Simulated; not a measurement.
**B3C2Br: what a guessed cell relaxes into**

The task: take a trial cell of B3C2Br to zero force and stress.

Computed with an electronic-structure code (DFT PBE, scalar-relativistic, plane waves, PAW, unless a step's input says otherwise).

### 1 Starting point

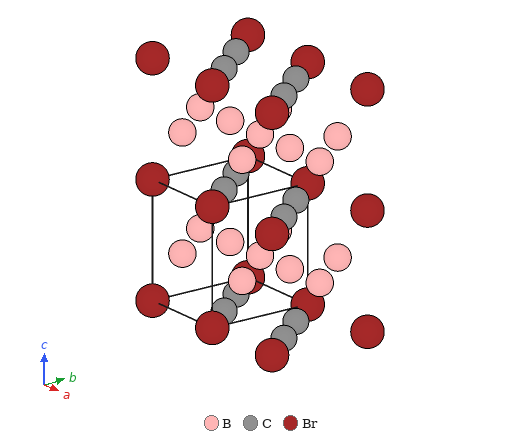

Start, viewed slightly off an axis; boron pink, carbon grey, bromine red. 2×1×2 cells are drawn. Atoms on the faces are drawn again on the opposite ones.

Structure file:

```cif
data_structure
_symmetry_space_group_name_H-M 'P6/mmm'
_symmetry_Int_Tables_number 191
_cell_length_a 4.8288
_cell_length_b 4.8288
_cell_length_c 3.8063
_cell_angle_alpha 90.000
_cell_angle_beta 90.000
_cell_angle_gamma 120.000
_cell_volume 76.86
loop_
_atom_site_label
_atom_site_type_symbol
_atom_site_symmetry_multiplicity
_atom_site_Wyckoff_symbol
_atom_site_fract_x
_atom_site_fract_y
_atom_site_fract_z
_atom_site_occupancy
B1 B 3 g 0.50000 0.00000 0.50000 1
C1 C 2 c 0.33333 0.66667 0.00000 1
Br1 Br 1 a 0.00000 0.00000 0.00000 1
```

A structure generator made this guess: species swapped into a database cell of CeGa3Pd2 (P6/mmm, No. 191), with Br on the Ce sites, B on the Ga sites and C on the Pd sites. Lengths come from tabulated atomic sizes and are only a guess.

### 2 Probe: one point on a coarse mesh

File input.yaml:

```yaml
crystal:
  lattice:
    - [4.82878339, 0.0, 0.0]
    - [-2.41439169, 4.18184908, 0.0]
    - [0.0, 0.0, 3.80629627]
  atoms:
    - { symbol: B, position: [0.5, 0.0, 0.5] }
    - { symbol: B, position: [0.5, 0.5, 0.5] }
    - { symbol: B, position: [0.0, 0.5, 0.5] }
    - { symbol: C, position: [0.33333333, 0.66666667, 0.0] }
    - { symbol: C, position: [0.66666667, 0.33333333, 0.0] }
    - { symbol: Br, position: [0.0, 0.0, 0.0] }
basis:
  ecutwfc: 420
kpoints:
  mp_grid: { grid: [6, 6, 4] }
hamiltonian:
  xc: pbe
scf:
  occupations: { method: gaussian, width: 0.1 }
  lower_state_search: "off"
output:
  forces: true
  stress: true
  eigenvalues: true
```

The run is started by

```console
$ dft run input.yaml --threads 1 --pin off --max-ram 2560MiB --backend cpu --events-out ev --progress --plain --runs-dir out
```

What it wrote, cut to the lines that bear on the results:

```text
[...]
SCF converged after 6 iterations
Free energy (F): -3734.008140 eV
[...]
E sigma→0 (E₀):  -3733.996850 eV
Entropy (-TS):   -0.022581 eV (-3.764 meV/atom)
Fermi energy:    5.895847 eV
[...]
--- Forces (eV/Å), atoms counted from 1 ---
  atom   1  B      0.00000000     0.00000000     0.00000000
  atom   2  B      0.00000000     0.00000000     0.00000000
  atom   3  B      0.00000000    -0.00000000     0.00000000
  atom   4  C     -0.00000000     0.00000000     0.00000000
  atom   5  C      0.00000000    -0.00000000     0.00000000
  atom   6  Br     0.00000000    -0.00000000     0.00000000
[...]
--- Stress (GPa, compression-positive) ---
      -13.554604       0.000000       0.000000
        0.000000     -13.554604       0.000000
        0.000000       0.000000     -29.530948
  P = ⅓ Tr σ = -18.8801 GPa (-188.801 kbar)
--- Band table (eV; the first three rows and the last of 21) ---
  k-point 0: bands = ["-9.9424", "-5.3959", "-3.0783", "0.9322", "0.9322", "1.0890", "1.0890", "1.1640", "1.5656", "4.8005", "5.1238", "5.6935", "7.0597", "7.0597", "8.1912", "8.1912", "8.6694", "8.6694"]
[...]
```

Run time: 1.6 s. Hardware: 1 thread of Arm Neoverse V2, shared host; peak memory 0.32 GiB.

Read-out: pressure -18.9 GPa, largest force 0.00 eV/Å, gap on this mesh none (metal). A cheap, loose relaxation comes first.

### 3 Spin check on a coarse mesh

input.yaml: that of step 2 with these lines changed.

```diff
@@ -9,4 +9,4 @@
     - { symbol: B, position: [0.0, 0.5, 0.5] }
-    - { symbol: C, position: [0.33333333, 0.66666667, 0.0] }
-    - { symbol: C, position: [0.66666667, 0.33333333, 0.0] }
+    - { symbol: C, position: [0.33333333, 0.66666667, 0.0], spin: 1.0 }
+    - { symbol: C, position: [0.66666667, 0.33333333, 0.0], spin: 1.0 }
     - { symbol: Br, position: [0.0, 0.0, 0.0] }
@@ -25 +25,4 @@
   eigenvalues: true
+  populations: true
+magnetization:
+  spin_polarized: true
```

The run is started by

```console
$ dft run input.yaml --threads 1 --pin off --max-ram 2560MiB --backend cpu --events-out ev --progress --plain --runs-dir out
```

What it wrote, cut to the lines that bear on the results:

```text
[...]
SCF converged after 18 iterations
Magnetization: 0.0000 μB (12.0000 up, 12.0000 down)
Absolute magnetization: 0.0000 μB (∫|ρ↑−ρ↓|, with the PAW one-centre terms)
Spin contamination: 0.0000 ħ² per cell (⟨S²⟩ above its minimum at these occupations)
[...]
--- Löwdin populations: 6 sites ---
  site symbol       q [e]    m [muB]
     0      B      2.9891     0.0000
     1      B      2.9891     0.0000
     2      B      2.9891     0.0000
     3      C      4.1282     0.0000
     4      C      4.1282     0.0000
     5     Br      6.6572     0.0000
  spilling = 0.004959 (of n_electrons = 24.000000)
```

Wall time 6.9 s (1 thread of Arm Neoverse V2, shared host); peak memory 0.35 GiB.

Site by site:

```tsv
atom	Löwdin electrons
B1	2.99
B2	2.99
B3	2.99
C4	4.13
C5	4.13
Br6	6.66
```

The same cell is solved with trial moments on C. The largest site moment that stays is 0.00 μB and the cell's total 0.00 μB. The workflow keeps spin only above 0.25 μB on a site, so the next run goes without spin.

[end of part 1 of 4]
